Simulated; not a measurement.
# ZrN2H6O2: molecular dynamics (part 1 of 2)

The run: molecular dynamics of ZrN2H6O2. Method and program: RKS BHLYP-D4/def2-SVP.

One setting was made poor on purpose. It belongs to a series of runs on one base structure; here: dynamics from the start. Figures and captions count atoms from 1; the log counts them from 0 in places.

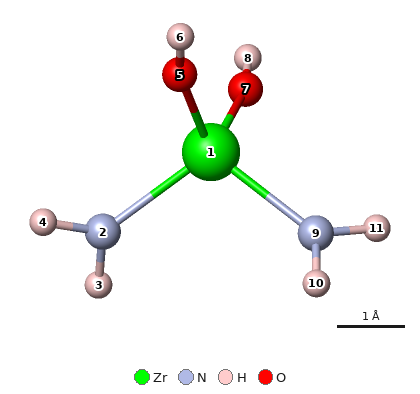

Figure 1. The input geometry (ball-and-stick view, seen on its broad side; atoms are numbered from 1 in the order of the input). Sticks mark near contacts. Bond lengths as drawn: H–N 1.01 Å, H–O 0.95 Å, N–Zr 2.05 Å and O–Zr 1.93 Å.

### Key numbers

| quantity | value |
| --- | --- |
| outcome | finished |
| mean temperature over the second half | 8660 K |
| trajectory | 40 steps, 80 fs |
| ensemble | nvt_langevin |
| temperature in the input | 700.0 K |
| time step | 2.0 fs |
| potential energy (last step) | −8430.2238 eV |
| mean-field energy (last step) | −8429.9520 eV |
| largest force (length of the vector) (last step) | 3.015 eV/Å |
| hardware | 2 threads of Arm Neoverse N1, 24 GiB of memory available, shared host |
| wall time | 5.4 min (CPU time 11 min) |
| peak memory | 0.28 GiB |

### Remarks

A deliberately poor setting: time step. So short a trajectory is not equilibrated. The logged temperature at the start can lie below the typed one, since it is counted over all degrees of freedom. The temperature stays far from the 700 K of the thermostat over the second half: the run isn't equilibrated. The integration failed: the conserved energy drifts or the temperature runs away, so the later frames and the averages aren't results; the time step is too long for this system.

### The input
```yaml
crystal:
  periodic: [false, false, false]
  atoms:
    - { symbol: Zr, position_ang: [-0.08371, -0.165586, -0.002124] }
    - { symbol: "N", position_ang: [-0.086103, -0.093096, 2.043614] }
    - { symbol: H, position_ang: [-0.895153, -0.177878, 2.643152] }
    - { symbol: H, position_ang: [0.720705, 0.086384, 2.625058] }
    - { symbol: O, position_ang: [1.788522, -0.18495, -0.482479] }
    - { symbol: H, position_ang: [2.622742, -0.323713, -0.910446] }
    - { symbol: O, position_ang: [-1.067761, 1.268947, -0.844094] }
    - { symbol: H, position_ang: [-1.470958, 2.091721, -1.085971] }
    - { symbol: "N", position_ang: [-1.093778, -1.864509, -0.537246] }
    - { symbol: H, position_ang: [-0.960792, -2.786007, -0.144133] }
    - { symbol: H, position_ang: [-1.783414, -1.931613, -1.272632] }
basis:
  gaussian: { orbitals: def2-SVP }
hamiltonian:
  xc: { name: BHLYP }
  dispersion: d4
md:
  timestep: 2.0
  n_steps: 40
  ensemble: nvt_langevin
  temperature: 700.0
  initial_velocities: maxwell_boltzmann
  seed: 820082
  friction: 0.001
```

Command:
```bash
dft run input.yaml --threads 2 --pin off --max-ram 3072MiB --backend cpu --events-out ev --progress --plain --runs-dir out
```

### Log
```
Engine: dft, aarch64-unknown-linux-gnu
Functional definition: BHLYP
  parameter a = 0.5
  exchange = (1 - a)*b88_x + a*exact_x
  correlation = lyp_c
1281 factors; integrals over basis functions are off by at most 4.6e-4 eV
mean field evaluation 1: about -8429.5485 eV, gradient 9.3e1 eV
mean field evaluation 2: about -8416.4279 eV, gradient 1.2e2 eV
mean field evaluation 4: about -8445.7383 eV, gradient 2.8e0 eV
mean field evaluation 8: about -8445.8416 eV, gradient 5.6e-2 eV
mean field evaluation 16: about -8445.8417 eV, gradient 4.0e-5 eV
mean field -8445.84165282 eV, -310.3789559442 hartree, gradient 4.0e-5 eV, S^2 0.000000; 0 other end points of the search recorded, 0 dependent functions left out
the calculation of the forces begins
reference -8445.84189699 eV, -310.3789649171 hartree; 24, 24 occupied and 93, 93 virtual orbitals, 1281 factors
md step     0: t =     0.00 fs  T =   636.4 K  F+E_penalty+E_count = -8446.13228081 eV  E_kin = 0.904820 eV  (28 SCF iters)
these checks for a lower state are left out or cut short: starts, cluster_reference, orbital_swaps, neighbouring_geometries, increment
1281 factors; integrals over basis functions are off by at most 5.4e-4 eV
mean field -8445.10066556 eV, -310.3517251644 hartree, gradient 1.7e-5 eV, S^2 0.000000; 0 other end points of the search recorded, 0 dependent functions left out
[... from here on the field's lines of each further geometry are left out, up to the last ...]
md step     1: t =     2.00 fs  T =   317.9 K  F+E_penalty+E_count = -8445.38702330 eV  E_kin = 0.451978 eV  (33 SCF iters, 15 dispersion substeps)
md step     2: t =     4.00 fs  T =   475.6 K  F+E_penalty+E_count = -8445.79165047 eV  E_kin = 0.676284 eV  (32 SCF iters, 15 dispersion substeps)
md step     3: t =     6.00 fs  T =   325.3 K  F+E_penalty+E_count = -8445.23815490 eV  E_kin = 0.462586 eV  (32 SCF iters, 15 dispersion substeps)
md step     4: t =     8.00 fs  T =   490.0 K  F+E_penalty+E_count = -8445.56193216 eV  E_kin = 0.696714 eV  (32 SCF iters, 15 dispersion substeps)
md step     5: t =    10.00 fs  T =   388.8 K  F+E_penalty+E_count = -8445.30139867 eV  E_kin = 0.552759 eV  (32 SCF iters, 15 dispersion substeps)
md step     6: t =    12.00 fs  T =   429.9 K  F+E_penalty+E_count = -8445.58946159 eV  E_kin = 0.611200 eV  (31 SCF iters, 15 dispersion substeps)
md step     7: t =    14.00 fs  T =   425.5 K  F+E_penalty+E_count = -8445.51420310 eV  E_kin = 0.604939 eV  (31 SCF iters, 15 dispersion substeps)
md step     8: t =    16.00 fs  T =   344.4 K  F+E_penalty+E_count = -8444.80098878 eV  E_kin = 0.489641 eV  (32 SCF iters, 15 dispersion substeps)
md step     9: t =    18.00 fs  T =   415.4 K  F+E_penalty+E_count = -8444.87541179 eV  E_kin = 0.590691 eV  (33 SCF iters, 15 dispersion substeps)
md step    10: t =    20.00 fs  T =   485.5 K  F+E_penalty+E_count = -8445.21046453 eV  E_kin = 0.690245 eV  (31 SCF iters, 15 dispersion substeps)
md step    11: t =    22.00 fs  T =   938.8 K  F+E_penalty+E_count = -8444.52925848 eV  E_kin = 1.334875 eV  (30 SCF iters, 15 dispersion substeps)
md step    12: t =    24.00 fs  T =  1998.6 K  F+E_penalty+E_count = -8442.69784063 eV  E_kin = 2.841667 eV  (70 SCF iters, 15 dispersion substeps)
md step    13: t =    26.00 fs  T =   775.0 K  F+E_penalty+E_count = -8441.09199739 eV  E_kin = 1.101901 eV  (38 SCF iters, 25 dispersion substeps)
md step    14: t =    28.00 fs  T =   141.5 K  F+E_penalty+E_count = -8440.15572346 eV  E_kin = 0.201238 eV  (41 SCF iters, 25 dispersion substeps)
md step    15: t =    30.00 fs  T =   966.9 K  F+E_penalty+E_count = -8441.33812163 eV  E_kin = 1.374844 eV  (39 SCF iters, 25 dispersion substeps)
md step    16: t =    32.00 fs  T =  2423.0 K  F+E_penalty+E_count = -8443.51264963 eV  E_kin = 3.445142 eV  (32 SCF iters, 25 dispersion substeps)
md step    17: t =    34.00 fs  T =  1195.0 K  F+E_penalty+E_count = -8441.22498195 eV  E_kin = 1.699164 eV  (37 SCF iters, 25 dispersion substeps)
md step    18: t =    36.00 fs  T = 10922.3 K  F+E_penalty+E_count = -8440.21765627 eV  E_kin = 15.529943 eV  (45 SCF iters, 25 dispersion substeps)
md step    19: t =    38.00 fs  T =  8771.5 K  F+E_penalty+E_count = -8437.51327245 eV  E_kin = 12.471780 eV  (66 SCF iters, 59 dispersion substeps)
md step    20: t =    40.00 fs  T =  8076.4 K  F+E_penalty+E_count = -8436.84910996 eV  E_kin = 11.483509 eV  (85 SCF iters, 59 dispersion substeps)
md step    21: t =    42.00 fs  T =  7903.8 K  F+E_penalty+E_count = -8436.74958348 eV  E_kin = 11.238124 eV  (78 SCF iters, 59 dispersion substeps)
md step    22: t =    44.00 fs  T =  7728.5 K  F+E_penalty+E_count = -8436.44891368 eV  E_kin = 10.988865 eV  (80 SCF iters, 59 dispersion substeps)
md step    23: t =    46.00 fs  T =  7606.4 K  F+E_penalty+E_count = -8436.34652867 eV  E_kin = 10.815214 eV  (73 SCF iters, 59 dispersion substeps)
md step    24: t =    48.00 fs  T =  7570.0 K  F+E_penalty+E_count = -8436.42212250 eV  E_kin = 10.763412 eV  (62 SCF iters, 59 dispersion substeps)
md step    25: t =    50.00 fs  T =  7468.0 K  F+E_penalty+E_count = -8436.22335109 eV  E_kin = 10.618453 eV  (57 SCF iters, 59 dispersion substeps)
md step    26: t =    52.00 fs  T =  7598.0 K  F+E_penalty+E_count = -8436.33898285 eV  E_kin = 10.803343 eV  (160 SCF iters, 59 dispersion substeps)
md step    27: t =    54.00 fs  T =  7442.4 K  F+E_penalty+E_count = -8436.07776942 eV  E_kin = 10.582025 eV  (110 SCF iters, 59 dispersion substeps)
md step    28: t =    56.00 fs  T =  7612.2 K  F+E_penalty+E_count = -8436.50159289 eV  E_kin = 10.823454 eV  (107 SCF iters, 59 dispersion substeps)
md step    29: t =    58.00 fs  T =  7274.4 K  F+E_penalty+E_count = -8435.43795670 eV  E_kin = 10.343178 eV  (107 SCF iters, 59 dispersion substeps)
md step    30: t =    60.00 fs  T =  7770.8 K  F+E_penalty+E_count = -8435.83225574 eV  E_kin = 11.048925 eV  (51 SCF iters, 59 dispersion substeps)
md step    31: t =    62.00 fs  T =  7087.9 K  F+E_penalty+E_count = -8434.92274120 eV  E_kin = 10.078031 eV  (52 SCF iters, 59 dispersion substeps)
md step    32: t =    64.00 fs  T =  7384.0 K  F+E_penalty+E_count = -8435.61270243 eV  E_kin = 10.499071 eV  (51 SCF iters, 59 dispersion substeps)
md step    33: t =    66.00 fs  T =  7226.6 K  F+E_penalty+E_count = -8435.92982747 eV  E_kin = 10.275270 eV  (51 SCF iters, 61 dispersion substeps)
md step    34: t =    68.00 fs  T =  7135.5 K  F+E_penalty+E_count = -8435.54140829 eV  E_kin = 10.145669 eV  (51 SCF iters, 61 dispersion substeps)
md step    35: t =    70.00 fs  T =  7595.5 K  F+E_penalty+E_count = -8435.24193696 eV  E_kin = 10.799789 eV  (50 SCF iters, 61 dispersion substeps)
md step    36: t =    72.00 fs  T =  6884.9 K  F+E_penalty+E_count = -8434.15937059 eV  E_kin = 9.789379 eV  (51 SCF iters, 61 dispersion substeps)
md step    37: t =    74.00 fs  T =  7243.5 K  F+E_penalty+E_count = -8434.64860329 eV  E_kin = 10.299172 eV  (53 SCF iters, 61 dispersion substeps)
md step    38: t =    76.00 fs  T =  7950.3 K  F+E_penalty+E_count = -8435.98982865 eV  E_kin = 11.304207 eV  (49 SCF iters, 61 dispersion substeps)
md step    39: t =    78.00 fs  T = 10255.9 K  F+E_penalty+E_count = -8430.54122845 eV  E_kin = 14.582397 eV  (58 SCF iters, 61 dispersion substeps)
the calculation of the forces begins
reference -8429.95201191 eV, -309.7950224111 hartree; 24, 24 occupied and 93, 93 virtual orbitals, 1275 factors
1275 factors; integrals over basis functions are off by at most 8.4e-4 eV
mean field evaluation 416: about -8422.9934 eV, gradient 2.5e0 eV
mean field -8429.95167286 eV, -309.7950099511 hartree, gradient 5.6e-5 eV, S^2 0.000000; 1 other end points of the search recorded, 0 dependent functions left out
the calculation of the forces begins
reference -8429.95201191 eV, -309.7950224111 hartree; 24, 24 occupied and 93, 93 virtual orbitals, 1275 factors
md step    40: t =    80.00 fs  T = 29042.2 K  F+E_penalty+E_count = -8430.22344296 eV  E_kin = 41.293891 eV  (98 SCF iters, 61 dispersion substeps)
```

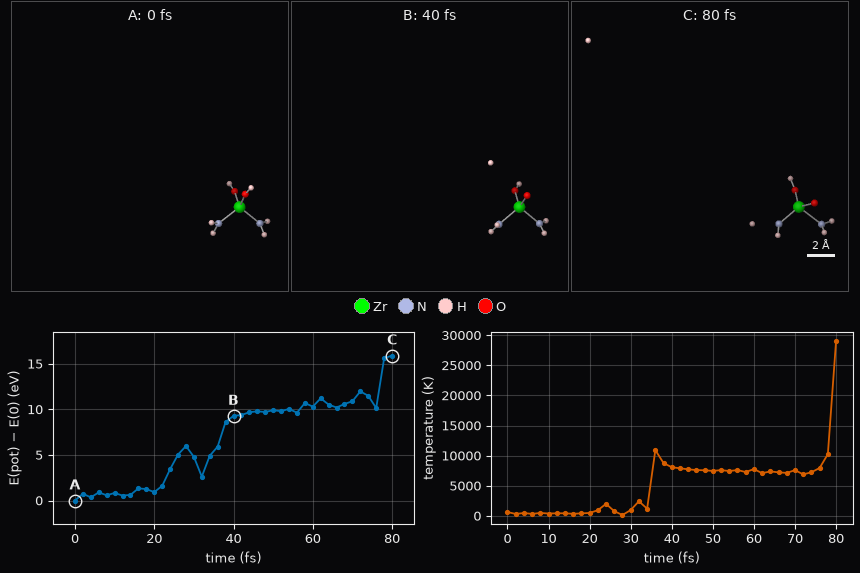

Figure 2. Frames of the molecular dynamics (ball-and-stick, seen at a tilt) above the curves, on which the letters mark them. The trajectory kept here has 41 frames over 80 fs. The temperature starts at 636 K, ranges from 142 to 29042 K and averages 8660 K over the second half. The potential energy ends 15.909 eV above its first value. After an unweighted best fit of the last frame on the first, the root-mean-square displacement is 5.64 Å, and H6 has moved furthest (17.16 Å).

```
Total energy: -8430.22378201 eV, -309.8050097781 hartree
Atom 0 at    -0.165901    -0.161867    -0.048190 Å, force    -1.008947    -0.862410    -0.369345 eV/Å
Atom 1 at     0.067960     0.105767     1.970631 Å, force    -0.744060     1.214798     1.310847 eV/Å
Atom 2 at    -1.060282     1.951786     2.898517 Å, force     1.328620    -2.350447    -1.125247 eV/Å
Atom 3 at     0.325631    -0.460697     2.790602 Å, force    -0.303988     0.930741    -0.123605 eV/Å
Atom 4 at     1.231682    -1.233551    -0.649578 Å, force    -0.277434     0.334883     0.089207 eV/Å
Atom 5 at    12.265997    17.307056     2.571993 Å, force    -0.003798    -0.005788    -0.000879 eV/Å
Atom 6 at    -1.153080     1.129323    -1.160193 Å, force     0.369019     2.648916    -1.366579 eV/Å
Atom 7 at    -1.204516     1.992645    -1.688727 Å, force     0.038795    -2.640356     1.454420 eV/Å
Atom 8 at    -1.219348    -2.091512    -0.293058 Å, force     0.020117     2.167426    -0.653052 eV/Å
Atom 9 at    -0.713678    -2.783927     0.212178 Å, force     0.001206    -1.168315    -0.023210 eV/Å
Atom 10 at    -1.767908    -2.390086    -1.110593 Å, force     0.580470    -0.269449     0.807443 eV/Å
Dipole moment:    -0.621718    -0.069070     0.108737 e Å
```

### Trajectory as extended XYZ (Å, eV, eV/Å), 18 of the 41 frames kept, from step=0 to step=40
```
11
Properties=species:S:1:pos:R:3:forces:R:3 step=0 time_fs=0.0 energy=-8446.13228 temperature=636.4
Zr   -0.0837   -0.1656   -0.0021    0.0004  -0.0017  -0.0045
N    -0.0861   -0.0931    2.0436    0.0065   0.0028   0.0134
H    -0.8952   -0.1779    2.6432    0.0132   0.0011  -0.0049
H     0.7207    0.0864    2.6251   -0.0192  -0.0027  -0.0069
O     1.7885   -0.1850   -0.4825    0.0033  -0.0037  -0.0058
H     2.6227   -0.3237   -0.9104   -0.0062   0.0025   0.0060
O    -1.0678    1.2689   -0.8441   -0.0017   0.0040   0.0021
H    -1.4710    2.0917   -1.0860    0.0028  -0.0053   0.0003
N    -1.0938   -1.8645   -0.5372   -0.0036  -0.0122   0.0010
H    -0.9608   -2.7860   -0.1441   -0.0033   0.0182  -0.0106
H    -1.7834   -1.9316   -1.2726    0.0076  -0.0029   0.0099
11
Properties=species:S:1:pos:R:3:forces:R:3 step=2 time_fs=4.0 energy=-8445.79165 temperature=475.6
Zr   -0.0846   -0.1648   -0.0013   -0.2473   0.3302  -0.2940
N    -0.0681   -0.0898    2.0345   -1.7031  -0.0933   2.7395
H    -0.9456   -0.1595    2.6768    2.1084   0.1641  -1.8468
H     0.7047    0.0207    2.7059   -0.4454  -0.0516  -0.7556
O     1.7738   -0.1945   -0.4833    1.9741   0.0494  -0.5869
H     2.7012   -0.1897   -0.8074   -1.7893  -0.0479   0.5641
O    -1.0610    1.2764   -0.8671   -0.1852   0.1364  -0.0529
H    -1.5634    2.0132   -1.2139    0.3356  -0.4057   0.2437
N    -1.0878   -1.8635   -0.5197   -0.8566  -2.1751  -0.2651
H    -1.0242   -2.8402   -0.1839    0.6830   1.0312   0.4428
H    -1.7946   -2.0764   -1.2229    0.1257   1.0623  -0.1888
11
Properties=species:S:1:pos:R:3:forces:R:3 step=5 time_fs=10.0 energy=-8445.30140 temperature=388.8
Zr   -0.0867   -0.1617   -0.0010   -0.6167   0.1938  -0.3450
N    -0.0457   -0.0835    2.0357   -1.4830  -0.1327   2.9746
H    -0.9982   -0.1239    2.5884    2.7305   0.1402  -1.4690
H     0.7239   -0.0709    2.7584   -1.4019   0.0291  -1.3517
O     1.7572   -0.2114   -0.4832    5.5290   1.3079  -0.7276
H     2.7938    0.0621   -0.6331   -4.9405  -1.3478   0.6090
O    -1.0507    1.2771   -0.8972   -1.7274   1.2955  -1.1984
H    -1.6859    1.8758   -1.3948    1.8414  -1.6037   1.4598
N    -1.0923   -1.8873   -0.5017    0.2915  -1.4588   0.8158
H    -0.9367   -2.8304   -0.0671   -0.1589   1.4882  -0.6166
H    -1.8021   -2.0179   -1.2045   -0.0640   0.0883  -0.1508
```
